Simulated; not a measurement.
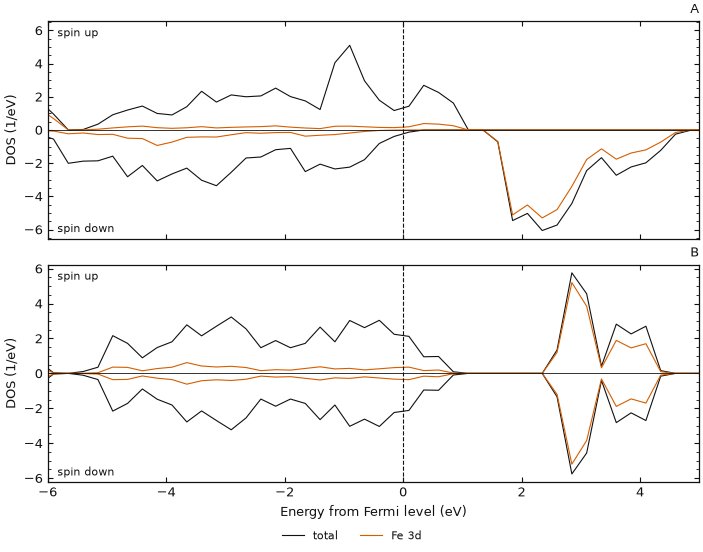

Spin-resolved densities of states of FeO₂, space group P4_2/mnm, 6 atoms in the cell, a structure borrowed from another compound, in two magnetic states on the same cell (spin down negative; each from its own Fermi level). DFT with r2SCAN, PAW plane waves, Ueff = 3.26 eV on Fe d, spin-polarised, 5×5×8 k mesh, 500 eV cutoff, Fermi-Dirac smearing of 0.1 eV.

> Which panel is which state: ferromagnetic and antiferromagnetic?

A is ferromagnetic (net moment 8.1 μB, local moments 8.7 μB in all, metal); B is antiferromagnetic (net moment 0.0 μB, local moments 8.6 μB in all, metal). Unequal spin channels mark a net moment; equal ones mean that moments cancel or are absent.

> Which of these states is lowest in energy?

The ferromagnetic one; the antiferromagnetic state lies 36 meV an atom higher. Other orders weren't compared here.

The structure was built from a prototype or by substitution, so it need not be a known phase.

Of two timed runs behind this (inputs of 6 atoms), the shorter took 92 s of wall time and the longer 93 s, on one thread (processor not recorded). The program was a development build.
